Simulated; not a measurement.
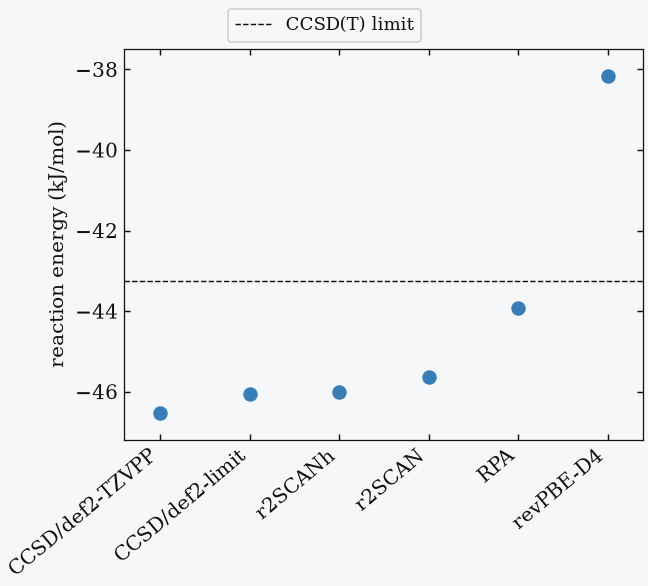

Electronic reaction energy of CH₅AlSe (C[Se][AlH2]) + HCl (Cl) → AlH₂Cl ([AlH2][Cl]) + CH₄Se (C[SeH]) (SMILES in brackets) at several levels (functionals in def2-TZVPP unless a basis is named), isolated molecules at PBE0-D4 triple-zeta geometries, minima by their frequencies, no zero-point or thermal terms. The line is frozen-core CCSD(T) at the basis limit (MP2 extrapolated from triple and quadruple zeta, plus CCSD(T) less MP2 in a smaller set). RPA holds a correlation term that converges slowly with the basis, so part of the distance to the limit is basis error. No dispersion term is added to r2SCANh and r2SCAN. The distance of CCSD/def2-TZVPP to the limit includes basis error.

**Which level comes closest to the line (CCSD(T) limit), and which misses most?**

Closest RPA (−43.9 kJ/mol), against −43.2 kJ/mol; farthest revPBE-D4 (−38.2 kJ/mol).

**Give the values.**

```tsv
level	kJ/mol	less CCSD(T) limit
CCSD/def2-TZVPP	−46.5	−3.3
CCSD/def2-limit	−46.1	−2.8
r2SCANh	−46.0	−2.8
r2SCAN	−45.6	−2.4
RPA	−43.9	−0.7
revPBE-D4	−38.2	5.1
CCSD(T) limit	−43.2	0.0
```

Note: no scalar relativity up to krypton; outer-core shells are correlated without core-valence functions, which makes the correlated values less sure.
